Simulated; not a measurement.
## Molecular dynamics of BH3ClOF (part 1 of 3)

System: BH3ClOF.
Method: RKS PBE0/def2-SVP.

It belongs to a series of runs on one base structure; here: dynamics from the highest image of the converged band. Figures and captions count atoms from 1; the log counts them from 0 in places.

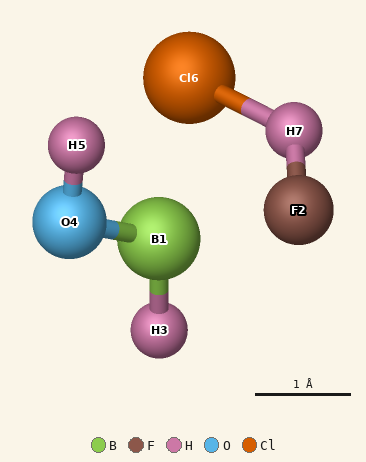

*The starting structure (ball-and-stick view, seen at a tilt; atoms are numbered from 1 in the order of the input).*

Bond lengths as drawn: B–H 1.20 Å, B–O 1.34 Å, Cl–H 1.58 Å, F–H 1.12 Å and H–O 0.96 Å.

## The input
```yaml
crystal:
  periodic: [false, false, false]
  atoms:
    - { symbol: B, position_ang: [0.004612, 0.133589, -0.046825] }
    - { symbol: F, position_ang: [0.010866, -0.19345, 1.51358] }
    - { symbol: H, position_ang: [1.12029, 0.111109, -0.479412] }
    - { symbol: O, position_ang: [-1.016774, -0.447898, -0.696358] }
    - { symbol: H, position_ang: [-1.879185, -0.370977, -0.276502] }
    - { symbol: Cl, position_ang: [-0.398356, 2.099005, 0.585782] }
    - { symbol: H, position_ang: [-0.173853, 0.912422, 1.604835] }
basis:
  gaussian: { orbitals: def2-SVP }
hamiltonian:
  xc: pbe0
md:
  timestep: 0.5
  n_steps: 200
  ensemble: nve
  temperature: 300.0
  initial_velocities: maxwell_boltzmann
  seed: 9796
```

Hardware: 1 thread of Arm Neoverse V2, 24 GiB of memory available, shared host.

Launch command:
```bash
dft run input.yaml --threads 1 --pin off --max-ram 2048MiB --backend cpu --events-out ev --progress --plain --runs-dir out
```

## Output
```
Engine: dft, aarch64-unknown-linux-gnu
Functional definition: PBE0
  parameter a = 0.25
  parameter kappa = 0.804
  parameter beta = 0.06672455060314922
  exchange = (1 - a)*pbe_x(kappa = kappa, mu = beta*pi^2/3) + a*exact_x
  correlation = pbe_c(beta = beta)
786 factors; integrals over basis functions are off by at most 3.4e-4 eV
mean field evaluation 1: about -17992.0546 eV, gradient 4.5e1 eV
mean field evaluation 2: about -17987.7216 eV, gradient 6.7e1 eV
mean field evaluation 4: about -17995.5282 eV, gradient 1.6e0 eV
mean field evaluation 8: about -17995.5734 eV, gradient 9.3e-2 eV
mean field -17995.57337427 eV, -661.3251236665 hartree, gradient 3.6e-5 eV, S^2 0.000000; 0 other end points of the search recorded, 0 dependent functions left out
the calculation of the forces begins
reference -17995.57339393 eV, -661.3251243891 hartree; 21, 21 occupied and 54, 54 virtual orbitals, 786 factors
md step     0: t =     0.00 fs  T =   300.0 K  F+E_penalty+E_count = -17995.57337427 eV  E_kin = 0.193890 eV  conserved = -17995.37948427 eV  (25 SCF iters)
these checks for a lower state are left out or cut short: starts, cluster_reference, orbital_swaps, neighbouring_geometries, increment
786 factors; integrals over basis functions are off by at most 3.3e-4 eV
mean field evaluation 16: about -17995.5299 eV, gradient 7.1e-1 eV
mean field -17995.57168986 eV, -661.3250617657 hartree, gradient 1.1e-5 eV, S^2 0.000000; 0 other end points of the search recorded, 0 dependent functions left out
the calculation of the forces begins
reference -17995.57170948 eV, -661.3250624869 hartree; 21, 21 occupied and 54, 54 virtual orbitals, 786 factors
md step     1: t =     0.50 fs  T =   297.4 K  F+E_penalty+E_count = -17995.57168986 eV  E_kin = 0.192216 eV  conserved = -17995.37947380 eV  (31 SCF iters)
[... from here on the SCF iterations and repeated set-up lines of each step are left out, up to the last step ...]
md step     2: t =     1.00 fs  T =   289.9 K  F+E_penalty+E_count = -17995.56681252 eV  E_kin = 0.187370 eV  conserved = -17995.37944223 eV  (31 SCF iters)
md step     3: t =     1.50 fs  T =   278.3 K  F+E_penalty+E_count = -17995.55924573 eV  E_kin = 0.179849 eV  conserved = -17995.37939687 eV  (32 SCF iters)
md step     4: t =     2.00 fs  T =   263.6 K  F+E_penalty+E_count = -17995.54971157 eV  E_kin = 0.170365 eV  conserved = -17995.37934664 eV  (31 SCF iters)
md step     5: t =     2.50 fs  T =   247.1 K  F+E_penalty+E_count = -17995.53901071 eV  E_kin = 0.159711 eV  conserved = -17995.37929928 eV  (23 SCF iters)
md step     6: t =     3.00 fs  T =   230.0 K  F+E_penalty+E_count = -17995.52790113 eV  E_kin = 0.148642 eV  conserved = -17995.37925935 eV  (23 SCF iters)
md step     7: t =     3.50 fs  T =   213.2 K  F+E_penalty+E_count = -17995.51702610 eV  E_kin = 0.137798 eV  conserved = -17995.37922791 eV  (23 SCF iters)
md step     8: t =     4.00 fs  T =   197.6 K  F+E_penalty+E_count = -17995.50689763 eV  E_kin = 0.127694 eV  conserved = -17995.37920338 eV  (23 SCF iters)
md step     9: t =     4.50 fs  T =   183.7 K  F+E_penalty+E_count = -17995.49791949 eV  E_kin = 0.118736 eV  conserved = -17995.37918368 eV  (24 SCF iters)
md step    10: t =     5.00 fs  T =   172.1 K  F+E_penalty+E_count = -17995.49041749 eV  E_kin = 0.111249 eV  conserved = -17995.37916836 eV  (24 SCF iters)
md step    11: t =     5.50 fs  T =   163.2 K  F+E_penalty+E_count = -17995.48464428 eV  E_kin = 0.105485 eV  conserved = -17995.37915927 eV  (31 SCF iters)
md step    12: t =     6.00 fs  T =   157.2 K  F+E_penalty+E_count = -17995.48074574 eV  E_kin = 0.101586 eV  conserved = -17995.37915999 eV  (31 SCF iters)
md step    13: t =     6.50 fs  T =   154.0 K  F+E_penalty+E_count = -17995.47870463 eV  E_kin = 0.099532 eV  conserved = -17995.37917277 eV  (31 SCF iters)
md step    14: t =     7.00 fs  T =   153.3 K  F+E_penalty+E_count = -17995.47830431 eV  E_kin = 0.099108 eV  conserved = -17995.37919639 eV  (31 SCF iters)
md step    15: t =     7.50 fs  T =   154.6 K  F+E_penalty+E_count = -17995.47915032 eV  E_kin = 0.099925 eV  conserved = -17995.37922509 eV  (31 SCF iters)
md step    16: t =     8.00 fs  T =   157.1 K  F+E_penalty+E_count = -17995.48075984 eV  E_kin = 0.101509 eV  conserved = -17995.37925080 eV  (31 SCF iters)
md step    17: t =     8.50 fs  T =   160.0 K  F+E_penalty+E_count = -17995.48268690 eV  E_kin = 0.103420 eV  conserved = -17995.37926708 eV  (26 SCF iters)
md step    18: t =     9.00 fs  T =   163.0 K  F+E_penalty+E_count = -17995.48462834 eV  E_kin = 0.105358 eV  conserved = -17995.37927066 eV  (30 SCF iters)
md step    19: t =     9.50 fs  T =   165.9 K  F+E_penalty+E_count = -17995.48647126 eV  E_kin = 0.107207 eV  conserved = -17995.37926392 eV  (30 SCF iters)
md step    20: t =    10.00 fs  T =   168.7 K  F+E_penalty+E_count = -17995.48826453 eV  E_kin = 0.109013 eV  conserved = -17995.37925159 eV  (30 SCF iters)
md step    21: t =    10.50 fs  T =   171.6 K  F+E_penalty+E_count = -17995.49014420 eV  E_kin = 0.110905 eV  conserved = -17995.37923953 eV  (30 SCF iters)
md step    22: t =    11.00 fs  T =   174.9 K  F+E_penalty+E_count = -17995.49224737 eV  E_kin = 0.113016 eV  conserved = -17995.37923134 eV  (31 SCF iters)
md step    23: t =    11.50 fs  T =   178.6 K  F+E_penalty+E_count = -17995.49465703 eV  E_kin = 0.115430 eV  conserved = -17995.37922737 eV  (31 SCF iters)
md step    24: t =    12.00 fs  T =   182.8 K  F+E_penalty+E_count = -17995.49739764 eV  E_kin = 0.118173 eV  conserved = -17995.37922477 eV  (31 SCF iters)
md step    25: t =    12.50 fs  T =   187.6 K  F+E_penalty+E_count = -17995.50047970 eV  E_kin = 0.121260 eV  conserved = -17995.37921931 eV  (31 SCF iters)
md step    26: t =    13.00 fs  T =   193.0 K  F+E_penalty+E_count = -17995.50396708 eV  E_kin = 0.124759 eV  conserved = -17995.37920766 eV  (31 SCF iters)
md step    27: t =    13.50 fs  T =   199.3 K  F+E_penalty+E_count = -17995.50802836 eV  E_kin = 0.128839 eV  conserved = -17995.37918971 eV  (31 SCF iters)
md step    28: t =    14.00 fs  T =   207.0 K  F+E_penalty+E_count = -17995.51293653 eV  E_kin = 0.133767 eV  conserved = -17995.37916952 eV  (31 SCF iters)
md step    29: t =    14.50 fs  T =   216.4 K  F+E_penalty+E_count = -17995.51900604 eV  E_kin = 0.139852 eV  conserved = -17995.37915357 eV  (31 SCF iters)
md step    30: t =    15.00 fs  T =   228.0 K  F+E_penalty+E_count = -17995.52649369 eV  E_kin = 0.147347 eV  conserved = -17995.37914714 eV  (31 SCF iters)
md step    31: t =    15.50 fs  T =   241.9 K  F+E_penalty+E_count = -17995.53551739 eV  E_kin = 0.156366 eV  conserved = -17995.37915107 eV  (31 SCF iters)
md step    32: t =    16.00 fs  T =   258.2 K  F+E_penalty+E_count = -17995.54604331 eV  E_kin = 0.166883 eV  conserved = -17995.37916075 eV  (30 SCF iters)
md step    33: t =    16.50 fs  T =   276.6 K  F+E_penalty+E_count = -17995.55795554 eV  E_kin = 0.178787 eV  conserved = -17995.37916872 eV  (30 SCF iters)
md step    34: t =    17.00 fs  T =   297.1 K  F+E_penalty+E_count = -17995.57117206 eV  E_kin = 0.192004 eV  conserved = -17995.37916793 eV  (26 SCF iters)
md step    35: t =    17.50 fs  T =   319.7 K  F+E_penalty+E_count = -17995.58574730 eV  E_kin = 0.206591 eV  conserved = -17995.37915630 eV  (30 SCF iters)
md step    36: t =    18.00 fs  T =   344.7 K  F+E_penalty+E_count = -17995.60190435 eV  E_kin = 0.222767 eV  conserved = -17995.37913727 eV  (30 SCF iters)
md step    37: t =    18.50 fs  T =   372.7 K  F+E_penalty+E_count = -17995.61998142 eV  E_kin = 0.240863 eV  conserved = -17995.37911837 eV  (31 SCF iters)
md step    38: t =    19.00 fs  T =   404.2 K  F+E_penalty+E_count = -17995.64031429 eV  E_kin = 0.261206 eV  conserved = -17995.37910810 eV  (31 SCF iters)
md step    39: t =    19.50 fs  T =   439.4 K  F+E_penalty+E_count = -17995.66310259 eV  E_kin = 0.283990 eV  conserved = -17995.37911301 eV  (31 SCF iters)
md step    40: t =    20.00 fs  T =   478.4 K  F+E_penalty+E_count = -17995.68831027 eV  E_kin = 0.309175 eV  conserved = -17995.37913508 eV  (30 SCF iters)
md step    41: t =    20.50 fs  T =   520.6 K  F+E_penalty+E_count = -17995.71563716 eV  E_kin = 0.336466 eV  conserved = -17995.37917099 eV  (31 SCF iters)
md step    42: t =    21.00 fs  T =   565.3 K  F+E_penalty+E_count = -17995.74457100 eV  E_kin = 0.365357 eV  conserved = -17995.37921394 eV  (31 SCF iters)
md step    43: t =    21.50 fs  T =   611.5 K  F+E_penalty+E_count = -17995.77449614 eV  E_kin = 0.395240 eV  conserved = -17995.37925642 eV  (31 SCF iters)
md step    44: t =    22.00 fs  T =   658.4 K  F+E_penalty+E_count = -17995.80481229 eV  E_kin = 0.425519 eV  conserved = -17995.37929338 eV  (31 SCF iters)
md step    45: t =    22.50 fs  T =   705.1 K  F+E_penalty+E_count = -17995.83501286 eV  E_kin = 0.455688 eV  conserved = -17995.37932472 eV  (31 SCF iters)
md step    46: t =    23.00 fs  T =   750.9 K  F+E_penalty+E_count = -17995.86469105 eV  E_kin = 0.485338 eV  conserved = -17995.37935325 eV  (31 SCF iters)
md step    47: t =    23.50 fs  T =   795.5 K  F+E_penalty+E_count = -17995.89349106 eV  E_kin = 0.514107 eV  conserved = -17995.37938447 eV  (30 SCF iters)
md step    48: t =    24.00 fs  T =   838.0 K  F+E_penalty+E_count = -17995.92104793 eV  E_kin = 0.541620 eV  conserved = -17995.37942765 eV  (30 SCF iters)
md step    49: t =    24.50 fs  T =   878.0 K  F+E_penalty+E_count = -17995.94692999 eV  E_kin = 0.567466 eV  conserved = -17995.37946369 eV  (30 SCF iters)
md step    50: t =    25.00 fs  T =   914.8 K  F+E_penalty+E_count = -17995.97072278 eV  E_kin = 0.591227 eV  conserved = -17995.37949558 eV  (30 SCF iters)
md step    51: t =    25.50 fs  T =   947.8 K  F+E_penalty+E_count = -17995.99207346 eV  E_kin = 0.612556 eV  conserved = -17995.37951789 eV  (30 SCF iters)
md step    52: t =    26.00 fs  T =   976.7 K  F+E_penalty+E_count = -17996.01077840 eV  E_kin = 0.631251 eV  conserved = -17995.37952767 eV  (26 SCF iters)
md step    53: t =    26.50 fs  T =  1001.6 K  F+E_penalty+E_count = -17996.02682645 eV  E_kin = 0.647302 eV  conserved = -17995.37952403 eV  (30 SCF iters)
md step    54: t =    27.00 fs  T =  1022.6 K  F+E_penalty+E_count = -17996.04040137 eV  E_kin = 0.660893 eV  conserved = -17995.37950869 eV  (30 SCF iters)
md step    55: t =    27.50 fs  T =  1040.3 K  F+E_penalty+E_count = -17996.05185381 eV  E_kin = 0.672371 eV  conserved = -17995.37948324 eV  (30 SCF iters)
md step    56: t =    28.00 fs  T =  1055.6 K  F+E_penalty+E_count = -17996.06167126 eV  E_kin = 0.682223 eV  conserved = -17995.37944862 eV  (30 SCF iters)
md step    57: t =    28.50 fs  T =  1069.2 K  F+E_penalty+E_count = -17996.07045959 eV  E_kin = 0.691054 eV  conserved = -17995.37940527 eV  (30 SCF iters)
md step    58: t =    29.00 fs  T =  1082.4 K  F+E_penalty+E_count = -17996.07893602 eV  E_kin = 0.699582 eV  conserved = -17995.37935397 eV  (30 SCF iters)
md step    59: t =    29.50 fs  T =  1096.4 K  F+E_penalty+E_count = -17996.08791127 eV  E_kin = 0.708621 eV  conserved = -17995.37929058 eV  (30 SCF iters)
md step    60: t =    30.00 fs  T =  1112.6 K  F+E_penalty+E_count = -17996.09827758 eV  E_kin = 0.719043 eV  conserved = -17995.37923473 eV  (30 SCF iters)
md step    61: t =    30.50 fs  T =  1132.1 K  F+E_penalty+E_count = -17996.11088019 eV  E_kin = 0.731691 eV  conserved = -17995.37918890 eV  (30 SCF iters)
md step    62: t =    31.00 fs  T =  1156.2 K  F+E_penalty+E_count = -17996.12640708 eV  E_kin = 0.747243 eV  conserved = -17995.37916383 eV  (30 SCF iters)
md step    63: t =    31.50 fs  T =  1185.3 K  F+E_penalty+E_count = -17996.14522065 eV  E_kin = 0.766052 eV  conserved = -17995.37916839 eV  (30 SCF iters)
md step    64: t =    32.00 fs  T =  1219.3 K  F+E_penalty+E_count = -17996.16722457 eV  E_kin = 0.788019 eV  conserved = -17995.37920560 eV  (30 SCF iters)
md step    65: t =    32.50 fs  T =  1257.2 K  F+E_penalty+E_count = -17996.19182643 eV  E_kin = 0.812550 eV  conserved = -17995.37927654 eV  (30 SCF iters)
md step    66: t =    33.00 fs  T =  1297.6 K  F+E_penalty+E_count = -17996.21799514 eV  E_kin = 0.838640 eV  conserved = -17995.37935557 eV  (30 SCF iters)
md step    67: t =    33.50 fs  T =  1338.5 K  F+E_penalty+E_count = -17996.24450456 eV  E_kin = 0.865066 eV  conserved = -17995.37943877 eV  (30 SCF iters)
md step    68: t =    34.00 fs  T =  1378.1 K  F+E_penalty+E_count = -17996.27013592 eV  E_kin = 0.890637 eV  conserved = -17995.37949851 eV  (30 SCF iters)
md step    69: t =    34.50 fs  T =  1414.8 K  F+E_penalty+E_count = -17996.29394592 eV  E_kin = 0.914413 eV  conserved = -17995.37953321 eV  (30 SCF iters)
md step    70: t =    35.00 fs  T =  1448.0 K  F+E_penalty+E_count = -17996.31536508 eV  E_kin = 0.935822 eV  conserved = -17995.37954284 eV  (26 SCF iters)
md step    71: t =    35.50 fs  T =  1477.1 K  F+E_penalty+E_count = -17996.33420522 eV  E_kin = 0.954672 eV  conserved = -17995.37953350 eV  (31 SCF iters)
md step    72: t =    36.00 fs  T =  1502.5 K  F+E_penalty+E_count = -17996.35056227 eV  E_kin = 0.971048 eV  conserved = -17995.37951458 eV  (31 SCF iters)
md step    73: t =    36.50 fs  T =  1524.3 K  F+E_penalty+E_count = -17996.36467193 eV  E_kin = 0.985177 eV  conserved = -17995.37949470 eV  (31 SCF iters)
md step    74: t =    37.00 fs  T =  1543.1 K  F+E_penalty+E_count = -17996.37677783 eV  E_kin = 0.997299 eV  conserved = -17995.37947883 eV  (31 SCF iters)
md step    75: t =    37.50 fs  T =  1559.0 K  F+E_penalty+E_count = -17996.38705653 eV  E_kin = 1.007589 eV  conserved = -17995.37946742 eV  (31 SCF iters)
md step    76: t =    38.00 fs  T =  1572.3 K  F+E_penalty+E_count = -17996.39561568 eV  E_kin = 1.016159 eV  conserved = -17995.37945696 eV  (31 SCF iters)
md step    77: t =    38.50 fs  T =  1583.0 K  F+E_penalty+E_count = -17996.40255136 eV  E_kin = 1.023109 eV  conserved = -17995.37944249 eV  (30 SCF iters)
md step    78: t =    39.00 fs  T =  1591.5 K  F+E_penalty+E_count = -17996.40802442 eV  E_kin = 1.028603 eV  conserved = -17995.37942170 eV  (30 SCF iters)
md step    79: t =    39.50 fs  T =  1598.2 K  F+E_penalty+E_count = -17996.41230221 eV  E_kin = 1.032906 eV  conserved = -17995.37939582 eV  (30 SCF iters)
md step    80: t =    40.00 fs  T =  1603.5 K  F+E_penalty+E_count = -17996.41573711 eV  E_kin = 1.036367 eV  conserved = -17995.37937021 eV  (30 SCF iters)
md step    81: t =    40.50 fs  T =  1608.1 K  F+E_penalty+E_count = -17996.41868332 eV  E_kin = 1.039332 eV  conserved = -17995.37935124 eV  (30 SCF iters)
md step    82: t =    41.00 fs  T =  1612.3 K  F+E_penalty+E_count = -17996.42139818 eV  E_kin = 1.042055 eV  conserved = -17995.37934281 eV  (29 SCF iters)
md step    83: t =    41.50 fs  T =  1616.3 K  F+E_penalty+E_count = -17996.42398286 eV  E_kin = 1.044640 eV  conserved = -17995.37934255 eV  (30 SCF iters)
md step    84: t =    42.00 fs  T =  1620.1 K  F+E_penalty+E_count = -17996.42640314 eV  E_kin = 1.047055 eV  conserved = -17995.37934773 eV  (30 SCF iters)
md step    85: t =    42.50 fs  T =  1623.4 K  F+E_penalty+E_count = -17996.42856006 eV  E_kin = 1.049209 eV  conserved = -17995.37935108 eV  (30 SCF iters)
md step    86: t =    43.00 fs  T =  1626.2 K  F+E_penalty+E_count = -17996.43038915 eV  E_kin = 1.051041 eV  conserved = -17995.37934836 eV  (30 SCF iters)
md step    87: t =    43.50 fs  T =  1628.6 K  F+E_penalty+E_count = -17996.43192352 eV  E_kin = 1.052586 eV  conserved = -17995.37933702 eV  (30 SCF iters)
md step    88: t =    44.00 fs  T =  1630.8 K  F+E_penalty+E_count = -17996.43331419 eV  E_kin = 1.053992 eV  conserved = -17995.37932233 eV  (26 SCF iters)
md step    89: t =    44.50 fs  T =  1633.1 K  F+E_penalty+E_count = -17996.43478812 eV  E_kin = 1.055483 eV  conserved = -17995.37930555 eV  (30 SCF iters)
md step    90: t =    45.00 fs  T =  1635.9 K  F+E_penalty+E_count = -17996.43660364 eV  E_kin = 1.057313 eV  conserved = -17995.37929035 eV  (30 SCF iters)
```

Time and hardware: the PBE0/def2-SVP dynamics run behind this (7 atoms in its input) took 7 min (wall time) on one thread of Arm Neoverse V2. The machine was shared, so the time is rough. The program was a development build.
